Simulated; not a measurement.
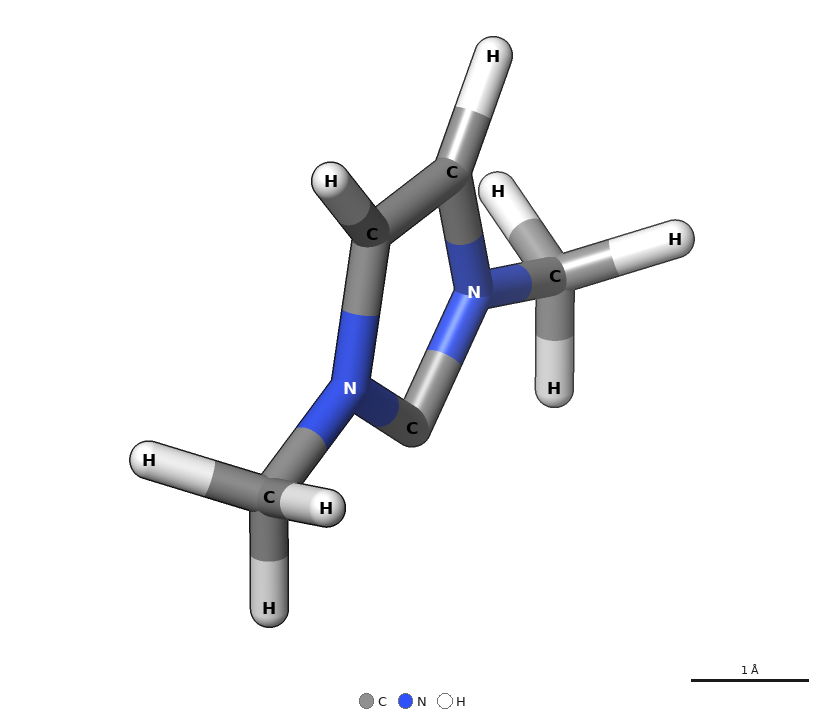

The picture shows the input geometry.

The calculation was set up as follows.

```yaml
crystal:
  periodic: [false, false, false]
  atoms:
    - {symbol: C, position_ang: [1.462499, 1.418997, 1.425399]}
    - {symbol: N, position_ang: [0.530503, 0.690187, 0.604004]}
    - {symbol: C, position_ang: [0.783184, -0.556731, 0.132285]}
    - {symbol: N, position_ang: [-0.345977, -0.829002, -0.569162]}
    - {symbol: C, position_ang: [-0.550876, -2.070773, -1.269520]}
    - {symbol: C, position_ang: [-1.260969, 0.201451, -0.536007]}
    - {symbol: C, position_ang: [-0.700426, 1.173065, 0.214406]}
    - {symbol: H, position_ang: [1.025373, 1.650745, 2.399736]}
    - {symbol: H, position_ang: [1.762891, 2.351478, 0.941280]}
    - {symbol: H, position_ang: [2.337697, 0.788560, 1.565075]}
    - {symbol: H, position_ang: [-0.688184, -1.897086, -2.339617]}
    - {symbol: H, position_ang: [-1.425844, -2.597828, -0.881234]}
    - {symbol: H, position_ang: [0.334845, -2.682944, -1.115673]}
    - {symbol: H, position_ang: [-2.214937, 0.163667, -1.036060]}
    - {symbol: H, position_ang: [-1.071679, 2.145313, 0.494489]}
basis:
  gaussian: {orbitals: def2-SVP}
hamiltonian: {xc: {name: r2SCAN}, dispersion: d4}
md: {timestep: 0.5 fs, n_steps: 50, ensemble: nvt_langevin, temperature: 1500, initial_velocities: maxwell_boltzmann, friction: 0.01, seed: 949}
```

It was started with:

```sh
dft run in.yaml --threads 4 --pin off --events-out ev --progress --plain --max-ram 11315MiB
```

Result (its end):

```
mean field -8281.78227875 eV, -304.3498851504 hartree, gradient 1.2e-5 eV, S^2 0.000000; 1 other end points of the search recorded, 0 dependent functions left out
the calculation of the forces begins
reference -8281.78229007 eV, -304.3498855665 hartree; 26, 26 occupied and 112, 112 virtual orbitals, 1598 factors
md step    50: t =    25.00 fs  T =   928.2 K  F+E_penalty+E_count = -8281.87266312 eV  E_kin = 1.799603 eV  (55 SCF iters, 3 dispersion substeps)
Total energy: -8281.87267444 eV, -304.3532071307 hartree
Atom 0 at     1.441691     1.523430     1.489896 Å, force     1.440515    -0.277114     1.218116 eV/Å
Atom 1 at     0.470309     0.644066     0.900348 Å, force    -0.169606    -1.769057    -3.017128 eV/Å
Atom 2 at     0.739155    -0.638729     0.341722 Å, force    -0.385608     0.409772    -0.131212 eV/Å
Atom 3 at    -0.313317    -0.812518    -0.603165 Å, force     1.429366    -0.002343     2.455491 eV/Å
Atom 4 at    -0.511698    -2.070093    -1.284141 Å, force    -0.634450     0.518978     0.126909 eV/Å
Atom 5 at    -1.108078     0.300588    -0.608124 Å, force    -2.046840    -1.138780    -2.637605 eV/Å
Atom 6 at    -0.597829     1.166290     0.219892 Å, force    -0.919642     4.102035     3.516638 eV/Å
Atom 7 at     1.087263     1.733552     2.575856 Å, force     0.900317     0.077469    -1.478255 eV/Å
Atom 8 at     1.600716     2.516478     0.879799 Å, force    -0.325032    -1.834694     1.078236 eV/Å
Atom 9 at     2.403421     0.861863     1.482661 Å, force    -1.238257     1.481325     0.348130 eV/Å
Atom 10 at    -0.311780    -1.916655    -2.315874 Å, force    -0.372753     0.240146    -1.686773 eV/Å
Atom 11 at    -1.482429    -2.606241    -1.133014 Å, force     0.462790     0.624429     0.156481 eV/Å
Atom 12 at     0.309445    -2.680245    -1.020660 Å, force     1.000049    -1.114463     0.934490 eV/Å
Atom 13 at    -1.971168     0.537900    -1.240037 Å, force     0.051130    -0.635167    -0.060744 eV/Å
Atom 14 at    -1.134812     2.076839     0.630337 Å, force     0.808021    -0.682535    -0.822775 eV/Å
Dipole moment:    -0.370700     0.291403    -0.207807 e Å
```

Self-consistency was reached.

Time and hardware: a run of the calculation behind this (15 atoms in its input) took 2.5 min of wall time on 4 threads of Arm Neoverse V1. The host was shared, and the program was a development build.
